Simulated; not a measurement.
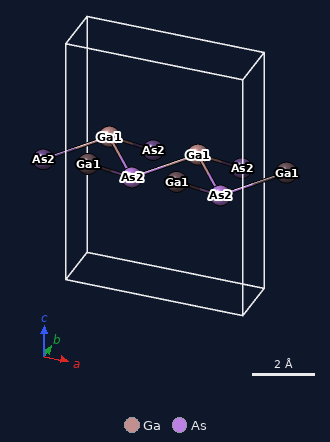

The input geometry (ball-and-stick view of the 2 × 1 repeat of the cell, with the vacuum cut short, seen slightly off an axis; neighbours outside the cell are drawn fainter; atoms are numbered from 1 in the order of the input). An atom can appear more than once, as a periodic image. Near neighbours in the periodic cell (some may lie outside the picture): Ga has 3 As at 2.34 Å; As has 3 Ga at 2.34 Å.

GaAs: single-point calculation

The run: single-point calculation of GaAs (slab, 2 atoms in the cell). Method and program: DFT LDA, scalar-relativistic, plane waves, PAW, PAW set soft_1, no spin polarisation.

Figures and captions count atoms from 1; the log counts them from 0 in places.

### Input
```yaml
crystal:
  lattice:
    - [3.77, 0.0, 0.0]
    - [-1.885, 3.2649157723, 0.0]
    - [0.0, 0.0, 28.0]
  atoms:
    - { symbol: Ga, position: [0.3333333333, 0.6666666667, 0.5153035714] }
    - { symbol: As, position: [0.6666666667, 0.3333333333, 0.4846964286] }
  periodic: [true, true, false]
basis:
  ecutwfc: 420
kpoints:
  mp_grid: { grid: [12, 12, 1] }
hamiltonian:
  xc: lda
  pseudopotentials: { kind: paw, paw: { folder: soft_1 } }
scf:
  occupations: { method: gaussian, width: 0.02 }
output:
  forces: true
  stress: true
  eigenvalues: true
  write_density: true
  write_potential: true
  elf: true
  volumetric_format: npy
```

Command:
```bash
dft run input.yaml --threads 1 --pin off --max-ram 3072MiB --backend cpu --events-out ev --progress --plain --runs-dir out
```

### What the program printed
```
Warning: [file] the record states the generating functional pbe (its physics header spells it `PBE`), which answers neither for hamiltonian.xc's functional nor for the lda family's — results may be inconsistent (PPs are generated against a specific XC)
Warning: [file] the record states the generating functional pbe (its physics header spells it `PBE`), which answers neither for hamiltonian.xc's functional nor for the lda family's — results may be inconsistent (PPs are generated against a specific XC)
Engine: dft, aarch64-unknown-linux-gnu
Pseudopotentials: kind: paw
Pseudopotential: Ga, paw, valence charge 13, recommended cutoff 420 eV (normal), [file]
Pseudopotential: As, paw, valence charge 15, recommended cutoff 420 eV (normal), [file]
Functional definition: SPW92
  exchange = slater_x
  correlation = pw_c
Crystal: 2 atoms, lattice volume = 344.645 Å³
Basis set: ecut = 420 eV, 6777 PW (Γ)
Bands: 18, of which v1, the nominal top of the filled ones, is band 14 counted from 1 (13 counted from 0)
Symmetry: 6 space group operations
Space group: P3m1 (ITA 156), of the structure as read, at distance tolerance 7.0e-5 Å
k-points: 19 of 144 (time reversal used)
Non-local potential: Ga, projectors of the file, l = 0: 2, l = 1: 2, l = 2: 3, l = 3: 1
Non-local potential: As, projectors of the file, l = 0: 2, l = 1: 2, l = 2: 3, l = 3: 1
PAW form: soft (Blöchl's): semilocal exchange-correlation on the pseudo side does not see the compensation charge
PAW frozen core: Ga, regenerated for the run's functional, and the local potential with it (the file was generated under x = pbe(κ = 0.804, μ = 0.2195149727645171), c = pbe(β = 0.06672455060314922))
PAW frozen core: As, regenerated for the run's functional, and the local potential with it (the file was generated under x = pbe(κ = 0.804, μ = 0.2195149727645171), c = pbe(β = 0.06672455060314922))
PAW one-centre angular grid: Ga, 590 points (default); XC on 64 Gauss nodes
PAW one-centre angular grid: As, 590 points (default); XC on 64 Gauss nodes
Initial density: superposition of atomic densities (neutral atoms: chi_scale 0, normalization atom)
Initial wavefunctions: pseudopotential atomic-orbital guess
Functional: x = slater, c = lda
SCF iter   1: F=—  HF=-8480.524165 eV  |F-HF|=—  |Δ(HF+E_count)|=         —  Δρ=1.49e-2  dr2=1.73e0  ethr=3.10e-3  ⟨swp⟩=9.6  Hψ=2360  notcnv=0
preconditioner: auto → none  [insulator: Δε(μ)=1.592 eV  Ē_g=14.640 eV  σ=0.020 eV  W_gap=1.00  n_scr=16 (ndim 8)  ℏωp=8.5 eV  f_vac=0.804  D(μ)=0.00/eV (n_scr^D=0)  ε∞_Penn≈1.3]
SCF iter   2: F=—  HF=-8480.455137 eV  |F-HF|=—  |Δ(HF+E_count)|=   6.90e-2  Δρ=1.10e-2  dr2=3.00e0  ethr=3.10e-3  ⟨swp⟩=4.6  Hψ=905  notcnv=0
SCF iter   3: F=—  HF=-8480.100688 eV  |F-HF|=—  |Δ(HF+E_count)|=   3.54e-1  Δρ=6.41e-3  dr2=5.46e-1  ethr=3.10e-3  ⟨swp⟩=5.3  Hψ=1248  notcnv=0
SCF iter   4: F=—  HF=-8480.016922 eV  |F-HF|=—  |Δ(HF+E_count)|=   8.38e-2  Δρ=2.67e-3  dr2=4.62e-2  ethr=1.95e-3  ⟨swp⟩=3.5  Hψ=706  notcnv=0
SCF iter   5: F=—  HF=-8480.008167 eV  |F-HF|=—  |Δ(HF+E_count)|=   8.76e-3  Δρ=6.26e-4  dr2=7.00e-4  ethr=1.65e-4  ⟨swp⟩=4.5  Hψ=744  notcnv=0
SCF iter   6: F=—  HF=-8480.008518 eV  |F-HF|=—  |Δ(HF+E_count)|=   3.51e-4  Δρ=2.42e-4  dr2=1.43e-4  ethr=2.50e-6  ⟨swp⟩=2.9  Hψ=801  notcnv=0
SCF iter   7: F=—  HF=-8480.008508 eV  |F-HF|=—  |Δ(HF+E_count)|=   1.04e-5  Δρ=5.17e-5  dr2=1.25e-5  ethr=5.09e-7  ⟨swp⟩=2.6  Hψ=653  notcnv=0
SCF iter   8: F=—  HF=-8480.008522 eV  |F-HF|=—  |Δ(HF+E_count)|=   1.46e-5  Δρ=3.98e-5  dr2=9.67e-6  ethr=4.47e-8  ⟨swp⟩=2.3  Hψ=589  notcnv=0
SCF iter   9: F=—  HF=-8480.008520 eV  |F-HF|=—  |Δ(HF+E_count)|=   2.28e-6  Δρ=1.38e-5  dr2=8.52e-7  ethr=3.45e-8  ⟨swp⟩=2.3  Hψ=477  notcnv=0
SCF iter  10: F=-8480.008520 eV  HF=-8480.008520 eV  |F-HF|=7.46e-9  |Δ(HF+E_count)|=   1.45e-7  Δρ=1.30e-6  dr2=3.62e-9  ethr=3.57e-10  ⟨swp⟩=14.3  Hψ=3751  notcnv=0
SCF 1 converged in 10 iterations: F = -8480.008520 eV  dr2 = 3.62e-9
  greatest PAW one-centre occupation: 0.999 electrons in one spin orbital (limit 2), on the As atom at site 1 (counted from 0), in its partial waves of l = 2
```

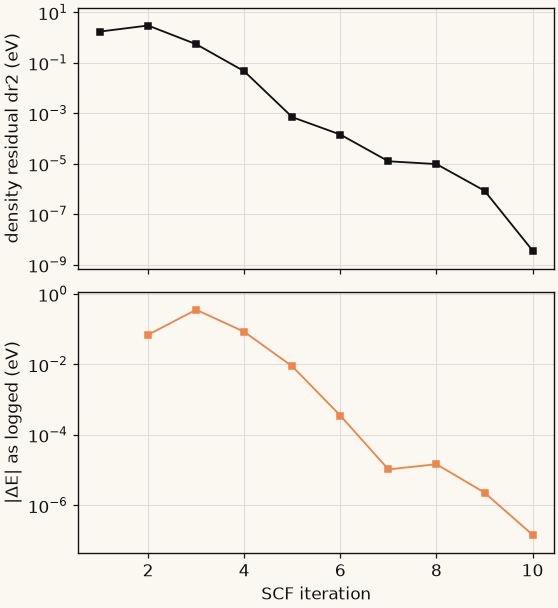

Convergence of the self-consistent field: density residual dr2 and size of the energy change against the SCF iteration. The residual falls almost steadily, with no more than small rises.

```
WARN: The output density's exchange-correlation potential varies sharply where the density is thin. Do not read a vacuum level from v_tot or v_xc, or from such a field of the output density. On a cell that repeats whose density bears no net charge and no dipole along the vacuum's axis use v_es (v_loc + v_h of the components); under efield.dipole_correction with no amplitude use v_es + v_field, which holds any external_charges[].barrier, or the levels of the report's work_function block, which leave it out; under a non-zero efield.amplitude the vacuum is tilted and has no level; on a cell that repeats and bears such a dipole with no correction it is tilted too, and efield.dipole_correction with no amplitude gives each side of its ramp a level where efield: is served; in a cell that repeats whose density bears a net charge (total_charge, or a fill off its count) it is curved and has none; of a slab under crystal.periodic whose density bears no net charge use v_es, which has a level on each side, short of where the two are joined; of another it falls or rises all the way out and has none; of a slab beside external_charges read slab_vacuum_level instead, which it has where they leave it neutral. The grid or the basis barely resolves most such structure, and the values can differ between equally converged runs; as a rule a tighter scf.convergence.dr2_threshold does not remove it. Where the density itself ripples (under the LDA too) a higher basis.ecutwfc lessens it. The files hold the spikes' plane waves up to the density's cutoff. Files: v_tot_of_output_density and the like, and their columns of v_z.tsv (output.write_potential); v_xc_of_output_density and the like, and their columns of v_comp_z.tsv (output.write_potential_components). Measured: with its Gaussian average of σ = 0.25 Å subtracted twice, the exchange-correlation potential is over 0.1 eV at 6 of the grid points where the equally averaged density (valence and model cores) is under 1e-3 e/Å³, and 0.137 eV at the most among them, at an averaged density of 7.1e-7 e/Å³. The input density's (outcome.potential() and, of a run that writes arrays, v_tot and v_xc) is over 0.1 eV, so measured, at 6 points of its own thin density, 0.136 eV at the most. See output.write_potential in the manual, Limitations
SCF converged after 10 iterations
Free energy (F): -8480.008520 eV
Harris-Foulkes:  -8480.008520 eV  (|F-HF|=7.46e-9)
Internal energy: -8480.008520 eV  (E = F + TS)
E sigma→0 (E₀):  -8480.008520 eV
Fermi energy:    -4.036345 eV
--- Per-component energies (eV) ---
  E_band       = -663.952563
  E_kinetic    = 210.716689
  E_local      = -39604.641933  (includes V_loc(G=0)·N_el)
  E_nonlocal   = -482.807696
  E_hartree    = 19932.747715
  E_xc         = -133.298762
  E_vxc        = -130.279773  (∫ρ·V_xc dr)
  E_paw        = -3844.588495  (= ΣΔE_a)
  E_vpaw       = -522.428484  (= ΣTr[D̂ρ^β])
  E_aug_tail   = -0.000207  (compensation charges beyond the density's cutoff)
  E_ewald      = 15438.060457
  E_core_change = 3.803710  (= ΣΔE_core)
  E_smearing   = -0.000000  (= −TS)
  E_closure    = -0.000000  (closes the sum)
  Σ components = -8480.008520   (vs F -8480.008520, Δ=0.00e0)
--- Forces (eV/Å), atoms counted from 1 ---
  atom   1  Ga    -0.00000000    -0.00000000    -0.82382769
  atom   2  As     0.00000000    -0.00000000     0.82386458
  max |Σ_I F_I| component: 3.69e-5 eV/Å
--- 2D stress c σ (N/m, compression-positive) ---
        2.681096      -0.000000       0.000000
       -0.000000       2.681096       0.000000
        0.000000       0.000000       0.000000
  P = ½ c Tr σ = 2.6811 N/m
--- Band table (eV; the first three rows and the last of 19) ---
  k-point 0: bands = ["-39.5539", "-39.5440", "-39.5440", "-39.5133", "-39.5133", "-19.4199", "-19.3364", "-19.3364", "-19.2445", "-19.2445", "-16.6492", "-8.4158", "-4.3133", "-4.3133", "-3.0704", "-1.7159 (-1.7159°)", "-0.4278", "0.1607"]
  k-point 1: bands = ["-39.5538", "-39.5441", "-39.5440", "-39.5133", "-39.5131", "-19.4199", "-19.3395", "-19.3359", "-19.2457", "-19.2419", "-16.5658", "-8.3749", "-5.1207", "-4.4877", "-2.9136", "-1.1684 (-1.1685°)", "-0.3131", "0.2501"]
  k-point 2: bands = ["-39.5536", "-39.5443", "-39.5440", "-39.5133", "-39.5126", "-19.4226", "-19.3448", "-19.3347", "-19.2489", "-19.2343", "-16.3206", "-8.3440", "-6.3404", "-4.8946", "-2.7397", "-0.9386 (-0.9387°)", "-0.0999", "0.4785"]
  k-point 18: bands = ["-39.5521", "-39.5449", "-39.5443", "-39.5117", "-39.5117", "-19.4574", "-19.3436", "-19.3306", "-19.2504", "-19.2123", "-14.3751", "-10.9655", "-8.2708", "-5.3699", "-3.7303", "-0.3106", "1.8725", "2.7864"]
  ° read free of the cell's end (the report's vacuum.weakly_bound_levels)
```

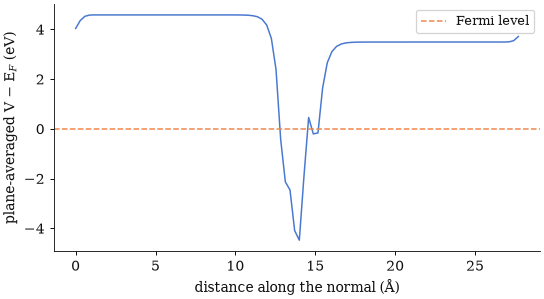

Plane average of the electrostatic potential energy of an electron across the cell, from the Fermi level. The vacuum level lies 3.49 eV above the Fermi level on the upper side and 4.58 eV on the lower.

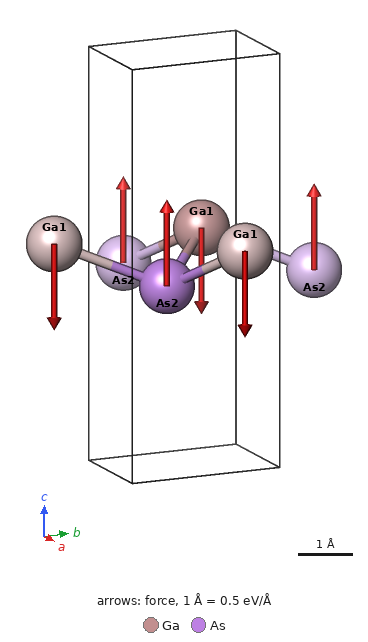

Forces on the atoms as red arrows (ball-and-stick view of the cell of the calculation, with the vacuum cut short, seen slightly off an axis; neighbours outside the cell are drawn fainter; atoms are numbered from 1 in the order of the input). The largest act on As2 (0.82 eV/Å); Ga1 (0.82 eV/Å). The geometry is not a stationary point of this energy.

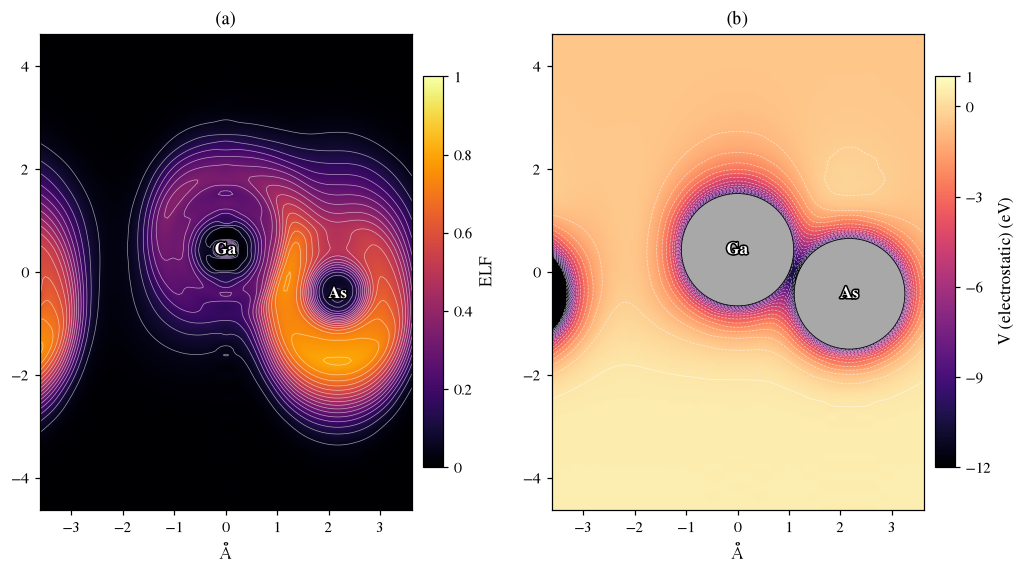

(a) electron localisation function; (b) electrostatic potential (local pseudopotential plus Hartree) felt by an electron on the (110) plane of the calculation cell, a cut from vacuum to vacuum. Grey discs, where drawn, cover atomic cores. The section cuts through Ga and As sites. Ga–As (2.34 Å): the ELF is about 0.70 at the midpoint. In a PAW calculation such maps are meaningful between the atoms, not at the nuclei.

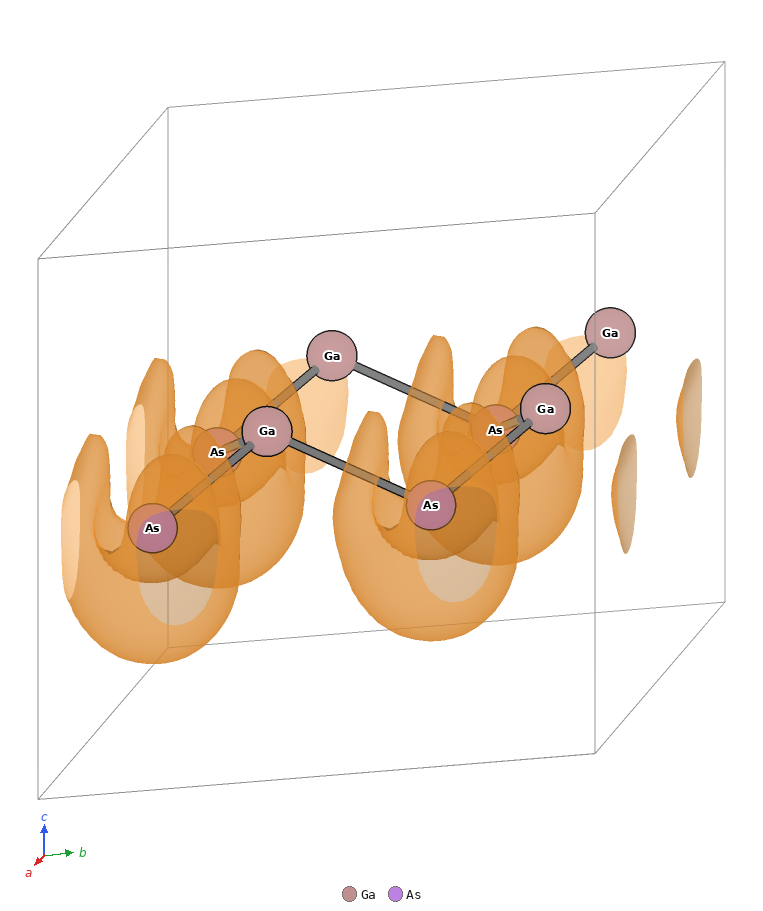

Isosurface of the ELF at 0.65 (orange), seen slightly off an axis. Only the valence region is drawn (cores and ρ < 0.01 e/Å³ removed). Sticks mark near contacts. Along the contacts the grid gives the following. Ga–As (2.34 Å): the ELF is about 0.70 at the midpoint.

### Results in brief

```json
{"quantity": "outcome", "value": "converged"}
{"quantity": "electrons treated", "value": "28"}
{"quantity": "free energy", "value": "−8480.0085 eV"}
{"quantity": "work function, top face", "value": "3.49 eV"}
{"quantity": "work function, bottom face", "value": "4.58 eV"}
{"quantity": "Fermi energy", "value": "−4.036 eV"}
{"quantity": "gap on the k-point mesh", "value": "0.55 eV"}
{"quantity": "work function (upper face)", "value": "3.49 eV"}
{"quantity": "largest force (length of the vector)", "value": "0.824 eV/Å"}
{"quantity": "hardware", "value": "1 thread of Arm Neoverse V1, 24 GiB of memory available, shared host"}
{"quantity": "wall time", "value": "18 s"}
{"quantity": "peak memory", "value": "0.46 GiB"}
```

The program warns: the PAW datasets were made with another functional; the exchange-correlation potential is rough where the density is thin.
